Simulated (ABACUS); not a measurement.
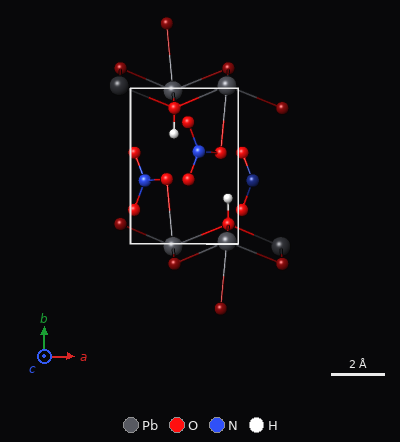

Fig. 1: The structure as given in the input (ball-and-stick view of the cell of the calculation, along the c axis; neighbours outside the cell are drawn fainter). An atom can appear more than once, as a periodic image.

PbHNO₄: band-structure run (part 1 of 3)

System: PbHNO₄ (14 atoms in the cell).
Method: Kohn-Sham DFT of a periodic cell, PW91, unnamed-code NC PBE, no spin polarisation (ABACUS 3.10.1).

The structure was built on a prototype by a generator; it need not be a known phase.

Input file
```python
"""ABACUS run from a structure file: ASE reads it, the script writes STRU, KPT and INPUT."""
import re
import subprocess
import spglib
from ase import Atoms
from ase.io import read
from ase.units import Bohr

atoms = read("HPbNO4.cif")
cell, frac, numbers = spglib.standardize_cell((atoms.cell[:], atoms.get_scaled_positions(), atoms.numbers), to_primitive=True, symprec=1e-4)
atoms = Atoms(numbers=numbers, cell=cell, scaled_positions=frac, pbc=True)  # the primitive cell
atoms = atoms[(-atoms.numbers).argsort(kind="stable")]  # ABACUS lists atoms element by element
pseudo = {'Pb': 'Pb.upf', 'O': 'O.upf', 'N': 'N.upf', 'H': 'H.upf'}
orbital = {}
magmoms = None
kmesh = [5, 3, 3]
params = {
    'suffix': 'HPbNO4',
    'calculation': 'scf',
    'basis_type': 'pw',
    'pseudo_dir': './',
    'symmetry': 1,
    'dft_functional': 'GGA_X_PW91+GGA_C_PW91',
    'ecutwfc': 92,
    'pseudo_rcut': 7,
    'nspin': 1,
    'nbands': 59,
    'ks_solver': 'dav',
    'smearing_method': 'fd',
    'smearing_sigma': 0.00367493,
    'scf_thr': 1e-08,
    'scf_nmax': 100,
    'mixing_type': 'broyden',
    'mixing_beta': 0.7,
    'cal_force': 1,
    'cal_stress': 1,
    'out_chg': 1,
    'kpar': 8,
}

symbols = atoms.get_chemical_symbols()
elements = list(dict.fromkeys(symbols))
lines = ["ATOMIC_SPECIES"] + [f"{e} {atoms.get_masses()[symbols.index(e)]:.4f} {pseudo[e]}" for e in elements]
if orbital:
    lines += ["", "NUMERICAL_ORBITAL"] + [orbital[e] for e in elements]
lines += ["", "LATTICE_CONSTANT", f"{1 / Bohr:.10f}", "", "LATTICE_VECTORS"]
lines += [" ".join(f"{x:.10f}" for x in v) for v in atoms.cell]
lines += ["", "ATOMIC_POSITIONS", "Direct"]
for e in elements:
    lines += ["", e, "0.0", str(symbols.count(e))]
    for i, p in enumerate(atoms.get_scaled_positions(wrap=False)):
        if symbols[i] == e:
            mag = "" if magmoms is None else " mag " + " ".join(str(x) for x in (magmoms[i] if isinstance(magmoms[i], list) else [magmoms[i]]))
            lines.append(" ".join(f"{x:.10f}" for x in p) + " 1 1 1" + mag)
open("STRU", "w").write("\n".join(lines) + "\n")
open("KPT", "w").write("K_POINTS\n0\nGamma\n%d %d %d 0 0 0\n" % tuple(kmesh))
open("INPUT", "w").write("INPUT_PARAMETERS\n" + "".join(f"{k:<20s}{v}\n" for k, v in params.items()))

done = subprocess.run(['mpirun', '-np', '8', 'abacus'])
if done.returncode:
    raise SystemExit(done.returncode)
log = open("OUT.HPbNO4/running_scf.log").read()
print("final energy (eV):", re.findall(r"FINAL_ETOT_IS (\S+)", log))
```

File HPbNO4.cif
```
data_HPbNO4
_cell_length_a 4.12041530
_cell_length_b 6.42744477
_cell_length_c 8.34287631
_cell_angle_alpha 112.22642220
_cell_angle_beta 90.02460640
_cell_angle_gamma 90.02345171
_space_group_name_H-M_alt 'P1'
_space_group_name_Hall 'P 1'
_space_group_IT_number 1
loop_
_space_group_symop_operation_xyz
'x,y,z'
loop_
_atom_site_label
_atom_site_type_symbol
_atom_site_symmetry_multiplicity
_atom_site_Wyckoff_symbol
_atom_site_fract_x
_atom_site_fract_y
_atom_site_fract_z
_atom_site_occupancy
H1 H 1 a 0.9036600000 0.2932800000 0.5114900000 1
H2 H 1 a 0.4033700000 0.7068100000 0.4885800000 1
Pb1 Pb 1 a 0.3945500000 0.9841200000 0.2927500000 1
Pb2 Pb 1 a 0.8948900000 0.0159900000 0.7073400000 1
N1 N 1 a 0.6340900000 0.5928000000 0.7927000000 1
N2 N 1 a 0.1338600000 0.4071300000 0.2072500000 1
O1 O 1 a 0.9082900000 0.1276500000 0.4563100000 1
O2 O 1 a 0.5379200000 0.4142700000 0.8050300000 1
O3 O 1 a 0.5348300000 0.7811900000 0.8939800000 1
O4 O 1 a 0.8371800000 0.5844100000 0.6732800000 1
O5 O 1 a 0.4081700000 0.8724400000 0.5437600000 1
O6 O 1 a 0.0377400000 0.5855600000 0.1948000000 1
O7 O 1 a 0.0342900000 0.2186600000 0.1060300000 1
O8 O 1 a 0.3371600000 0.4156900000 0.3267000000 1
```

File INPUT
```
INPUT_PARAMETERS
suffix              HPbNO4
calculation         scf
basis_type          pw
pseudo_dir          ./
symmetry            1
dft_functional      GGA_X_PW91+GGA_C_PW91
ecutwfc             92
pseudo_rcut         7
nspin               1
nbands              59
ks_solver           dav
smearing_method     fd
smearing_sigma      0.00367493
scf_thr             1e-08
scf_nmax            100
mixing_type         broyden
mixing_beta         0.7
cal_force           1
cal_stress          1
out_chg             1
kpar                8
```

File STRU
```
ATOMIC_SPECIES
Pb 207.2000 Pb.upf
O 15.9990 O.upf
N 14.0070 N.upf
H 1.0080 H.upf

LATTICE_CONSTANT
1.8897261258

LATTICE_VECTORS
4.1204153000 0.0000000000 0.0000000000
-0.0026308145 6.4274442316 0.0000000000
-0.0035829541 -3.1558424968 7.7229677212

ATOMIC_POSITIONS
Direct

Pb
0.0
2
0.3945500000 0.9841200000 0.2927500000 1 1 1
0.8948900000 0.0159900000 0.7073400000 1 1 1

O
0.0
8
0.9082900000 0.1276500000 0.4563100000 1 1 1
0.5379200000 0.4142700000 0.8050300000 1 1 1
0.5348300000 0.7811900000 0.8939800000 1 1 1
0.8371800000 0.5844100000 0.6732800000 1 1 1
0.4081700000 0.8724400000 0.5437600000 1 1 1
0.0377400000 0.5855600000 0.1948000000 1 1 1
0.0342900000 0.2186600000 0.1060300000 1 1 1
0.3371600000 0.4156900000 0.3267000000 1 1 1

N
0.0
2
0.6340900000 0.5928000000 0.7927000000 1 1 1
0.1338600000 0.4071300000 0.2072500000 1 1 1

H
0.0
2
0.9036600000 0.2932800000 0.5114900000 1 1 1
0.4033700000 0.7068100000 0.4885800000 1 1 1
```

File KPT
```
K_POINTS
0
Gamma
5 3 3 0 0 0
```

Command:
```bash
OMP_NUM_THREADS=1 python run_abacus.py > log
```

What the program printed
```
ABACUS v3.10.1

               Atomic-orbital Based Ab-initio Computation at UStc

 ------------------------------------------------------------------------------------

 READING GENERAL INFORMATION
                           global_out_dir = OUT.HPbNO4/
                           global_in_card = INPUT
                               pseudo_dir = ./
                              orbital_dir =
                                    DSIZE = 8
                                    GSIZE = 1

 READING UNITCELL INFORMATION
                                    ntype = 4
                  lattice constant (Bohr) = 1.88973
              lattice constant (Angstrom) = 1

 READING ATOM TYPE 1
                               atom label = Pb
                      L=0, number of zeta = 1
                      L=1, number of zeta = 1
                      L=2, number of zeta = 1
             number of atom for this type = 2

 READING ATOM TYPE 2
                               atom label = O
                      L=0, number of zeta = 1
                      L=1, number of zeta = 1
                      L=2, number of zeta = 1
             number of atom for this type = 8

 READING ATOM TYPE 3
                               atom label = N
                      L=0, number of zeta = 1
                      L=1, number of zeta = 1
                      L=2, number of zeta = 1
             number of atom for this type = 2

 READING ATOM TYPE 4
                               atom label = H
                      L=0, number of zeta = 1
                      L=1, number of zeta = 1
                      L=2, number of zeta = 1
             number of atom for this type = 2

                        TOTAL ATOM NUMBER = 14
DIRECT COORDINATES
    atom                   x                   y                   z     mag                  vx                  vy                  vz
taud_Pb1            0.3945500000        0.9841200000        0.2927500000  0.0000        0.0000000000        0.0000000000        0.0000000000
taud_Pb2            0.8948900000        0.0159900000        0.7073400000  0.0000        0.0000000000        0.0000000000        0.0000000000
taud_O1            0.9082900000        0.1276500000        0.4563100000  0.0000        0.0000000000        0.0000000000        0.0000000000
taud_O2            0.5379200000        0.4142700000        0.8050300000  0.0000        0.0000000000        0.0000000000        0.0000000000
taud_O3            0.5348300000        0.7811900000        0.8939800000  0.0000        0.0000000000        0.0000000000        0.0000000000
taud_O4            0.8371800000        0.5844100000        0.6732800000  0.0000        0.0000000000        0.0000000000        0.0000000000
taud_O5            0.4081700000        0.8724400000        0.5437600000  0.0000        0.0000000000        0.0000000000        0.0000000000
taud_O6            0.0377400000        0.5855600000        0.1948000000  0.0000        0.0000000000        0.0000000000        0.0000000000
taud_O7            0.0342900000        0.2186600000        0.1060300000  0.0000        0.0000000000        0.0000000000        0.0000000000
taud_O8            0.3371600000        0.4156900000        0.3267000000  0.0000        0.0000000000        0.0000000000        0.0000000000
taud_N1            0.6340900000        0.5928000000        0.7927000000  0.0000        0.0000000000        0.0000000000        0.0000000000
taud_N2            0.1338600000        0.4071300000        0.2072500000  0.0000        0.0000000000        0.0000000000        0.0000000000
taud_H1            0.9036600000        0.2932800000        0.5114900000  0.0000        0.0000000000        0.0000000000        0.0000000000
taud_H2            0.4033700000        0.7068100000        0.4885800000  0.0000        0.0000000000        0.0000000000        0.0000000000

                          Volume (Bohr^3) = 1380.26
                             Volume (A^3) = 204.533

 Lattice vectors: (Cartesian coordinate: in unit of a_0)
             +4.12042                  +0                  +0
          -0.00263081            +6.42744                  +0
          -0.00358295            -3.15584            +7.72297
 Reciprocal vectors: (Cartesian coordinate: in unit of 2 pi/a_0)
            +0.242694         +9.9337e-05        +0.000153186
                   -0           +0.155583          +0.0635759
                   +0                  -0           +0.129484
 The esolver type has been set to : ksdft_pw

                PAO radial cut off (Bohr) = 7

 Read in pseudopotential file is Pb.upf
                     pseudopotential type = NC
          exchange-correlation functional = PBE
                 nonlocal core correction = 1
                        valence electrons = 14
                                     lmax = 3
                           number of zeta = 3
                     number of projectors = 9
                           L of projector = 0
                           L of projector = 0
                           L of projector = 0
                           L of projector = 1
                           L of projector = 1
                           L of projector = 1
                           L of projector = 2
                           L of projector = 2
                           L of projector = 3
 XC functional updated to : GGA_X_PW91+GGA_C_PW91
          exchange-correlation functional = GGA_X_PW91+GGA_C_PW91
                PAO radial cut off (Bohr) = 7

 Read in pseudopotential file is O.upf
                     pseudopotential type = NC
          exchange-correlation functional = PBE
                 nonlocal core correction = 1
                        valence electrons = 6
                                     lmax = 2
                           number of zeta = 2
                     number of projectors = 5
                           L of projector = 0
                           L of projector = 0
                           L of projector = 1
                           L of projector = 1
                           L of projector = 2
 XC functional updated to : GGA_X_PW91+GGA_C_PW91
          exchange-correlation functional = GGA_X_PW91+GGA_C_PW91
                PAO radial cut off (Bohr) = 7

 Read in pseudopotential file is N.upf
                     pseudopotential type = NC
          exchange-correlation functional = PBE
                 nonlocal core correction = 1
                        valence electrons = 5
                                     lmax = 1
                           number of zeta = 2
                     number of projectors = 4
                           L of projector = 0
                           L of projector = 0
                           L of projector = 1
                           L of projector = 1
 XC functional updated to : GGA_X_PW91+GGA_C_PW91
          exchange-correlation functional = GGA_X_PW91+GGA_C_PW91
                PAO radial cut off (Bohr) = 7

 Read in pseudopotential file is H.upf
                     pseudopotential type = NC
          exchange-correlation functional = PBE
                 nonlocal core correction = 0
                        valence electrons = 1
                                     lmax = 1
                           number of zeta = 1
                     number of projectors = 3
                           L of projector = 0
                           L of projector = 0
                           L of projector = 1
 XC functional updated to : GGA_X_PW91+GGA_C_PW91
          exchange-correlation functional = GGA_X_PW91+GGA_C_PW91
     initial pseudo atomic orbital number = 60

 SETUP THE ELECTRONS NUMBER
            electron number of element Pb = 14
      total electron number of element Pb = 28
             electron number of element O = 6
       total electron number of element O = 48
             electron number of element N = 5
       total electron number of element N = 10
             electron number of element H = 1
       total electron number of element H = 2
            AUTOSET number of electrons:  = 88
                           occupied bands = 44
                                   NBANDS = 59
                                   NLOCAL = 126

%%%%%%%%%%%%%%%%%%%%%%%%%%%%%%%%%%%%%%%%%%%%%%%%%%%%%%%%%%%%%%%%%%%%%%%%%%%%%%%%%%%%%%%%%%%%%%%%%%%%%%%%%%
 Warning: the number of valence electrons in pseudopotential > 4 for Pb: [Xe] 4f14 5d10 6s2 6p2
 Pseudopotentials with additional electrons can yield (more) accurate outcomes, but may be less efficient.
 If you're confident that your chosen pseudopotential is appropriate, you can safely ignore this warning.
%%%%%%%%%%%%%%%%%%%%%%%%%%%%%%%%%%%%%%%%%%%%%%%%%%%%%%%%%%%%%%%%%%%%%%%%%%%%%%%%%%%%%%%%%%%%%%%%%%%%%%%%%%

 SETUP THE PLANE WAVE BASIS
 energy cutoff for charge/potential (unit:Ry) = 368
            fft grid for charge/potential = [ 48, 75, 100 ]
                        fft grid division = [ 1, 1, 1 ]
        big fft grid for charge/potential = [ 48, 75, 100 ]
                                     nbxx = 360000
                                     nrxx = 360000

 SETUP PLANE WAVES FOR CHARGE/POTENTIAL
                    number of plane waves = 164433
                         number of sticks = 2769

 PARALLEL PW FOR CHARGE/POTENTIAL
     PROC   COLUMNS(POT)             PW
        1           2769         164433
 --------------- sum -------------------
        1           2769         164433
                            number of |g| = 82216
                                  max |g| = 33.2877
                                  min |g| = 0

----------- Double Check Mixing Parameters Begin ------------
mixing_type: broyden
mixing_beta: 0.7
mixing_gg0: 1
mixing_gg0_min: 0.1
mixing_ndim: 8
----------- Double Check Mixing Parameters End ------------

 LATTICE VECTORS: (CARTESIAN COORDINATE: IN UNIT OF A0)
             +4.12042                  +0                  +0
          -0.00263081            +6.42744                  +0
          -0.00358295            -3.15584            +7.72297
                       right hand lattice = 1
                                   NORM_A = 4.12042
                                   NORM_B = 6.42744
                                   NORM_C = 8.34288
                           ALPHA (DEGREE) = 112.226
                           BETA  (DEGREE) = 90.0246
                           GAMMA (DEGREE) = 90.0235

 The lattice vectors have been changed (STRU_SIMPLE.cif)

(for optimal symmetric configuration:)
                             BRAVAIS TYPE = 14
                     BRAVAIS LATTICE NAME = 14. Triclinic cell
                                    ibrav = 14
                                    IBRAV = 14
                                  BRAVAIS = TRICLINIC CELL
                       LATTICE CONSTANT A = 8.38735
                                B/A RATIO = 0.766326
                                C/A RATIO = 0.491265
                               COS(ALPHA) = 0.00040931
                                COS(BETA) = 0.00074085
                               COS(GAMMA) = 0.390064
Original cell was already a primitive cell.
                        ROTATION MATRICES = 2
              PURE POINT GROUP OPERATIONS = 1
                   SPACE GROUP OPERATIONS = 1
                              POINT GROUP = C_1
               POINT GROUP IN SPACE GROUP = C_1

 SETUP K-POINTS
                                    nspin = 1
                   Input type of k points = Monkhorst-Pack(Gamma)
                                   nkstot = 45
                       right hand lattice = 1
(for reciprocal lattice: )
                             BRAVAIS TYPE = 14
                     BRAVAIS LATTICE NAME = 14. Triclinic cell
                                    ibrav = 14
                       right hand lattice = 1
(for k-lattice: )
                             BRAVAIS TYPE = 14
                     BRAVAIS LATTICE NAME = 14. Triclinic cell
                                    ibrav = 14
                       right hand lattice = 1
                        ROTATION MATRICES = 2
                               nkstot_ibz = 23
K-POINTS REDUCTION ACCORDING TO SYMMETRY
     IBZ    DIRECT_X    DIRECT_Y    DIRECT_Z  WEIGHT  ibz2bz
       1  0.00000000  0.00000000  0.00000000  0.0222       0
       2  0.20000000  0.00000000  0.00000000  0.0444       1
       3  0.40000000  0.00000000  0.00000000  0.0444       2
       4  0.00000000  0.33333333  0.00000000  0.0444       5
       5  0.20000000  0.33333333  0.00000000  0.0444       6
       6  0.40000000  0.33333333  0.00000000  0.0444       7
       7  0.40000000 -0.33333333  0.00000000  0.0444       8
       8 -0.20000000  0.33333333  0.00000000  0.0444       9
       9  0.00000000  0.00000000  0.33333333  0.0444      15
      10  0.20000000  0.00000000  0.33333333  0.0444      16
      11  0.40000000  0.00000000  0.33333333  0.0444      17
      12  0.40000000  0.00000000 -0.33333333  0.0444      18
      13 -0.20000000  0.00000000  0.33333333  0.0444      19
      14  0.00000000  0.33333333  0.33333333  0.0444      20
      15  0.20000000  0.33333333  0.33333333  0.0444      21
      16  0.40000000  0.33333333  0.33333333  0.0444      22
      17 -0.40000000  0.33333333  0.33333333  0.0444      23
      18 -0.20000000  0.33333333  0.33333333  0.0444      24
      19  0.00000000 -0.33333333  0.33333333  0.0444      25
      20  0.20000000 -0.33333333  0.33333333  0.0444      26
      21  0.40000000 -0.33333333  0.33333333  0.0444      27
      22  0.40000000  0.33333333 -0.33333333  0.0444      28
      23  0.20000000  0.33333333 -0.33333333  0.0444      29

                               nkstot now = 23
[... K-POINTS DIRECT COORDINATES: 23 rows ...]

           k-point number in this process = 3
       minimum distributed K point number = 2
[... stars of the k points ...]

[... K-POINTS CARTESIAN COORDINATES: 3 rows ...]

[... K-POINTS DIRECT COORDINATES: 3 rows ...]

 SETUP PLANE WAVES FOR WAVE FUNCTIONS
     energy cutoff for wavefunc (unit:Ry) = 92
              fft grid for wave functions = [ 48, 75, 100 ]
                    number of plane waves = 22689
                         number of sticks = 747

 PARALLEL PW FOR WAVE FUNCTIONS
     PROC   COLUMNS(POT)             PW
        1            747          22689
 --------------- sum -------------------
        1            747          22689

 SETUP NONLOCAL PSEUDOPOTENTIALS IN PLANE WAVE BASIS
 Pb non-local projectors:
 projector 1 L=0
 projector 2 L=0
 projector 3 L=0
 projector 4 L=1
 projector 5 L=1
 projector 6 L=1
 projector 7 L=2
 projector 8 L=2
 projector 9 L=3
 O non-local projectors:
 projector 1 L=0
 projector 2 L=0
 projector 3 L=1
 projector 4 L=1
 projector 5 L=2
 N non-local projectors:
 projector 1 L=0
 projector 2 L=0
 projector 3 L=1
 projector 4 L=1
 H non-local projectors:
 projector 1 L=0
 projector 2 L=0
 projector 3 L=1
      TOTAL NUMBER OF NONLOCAL PROJECTORS = 188

 Init Non-Local PseudoPotential table :
 Init Non-Local-Pseudopotential done.

                                     npwx = 20601
```
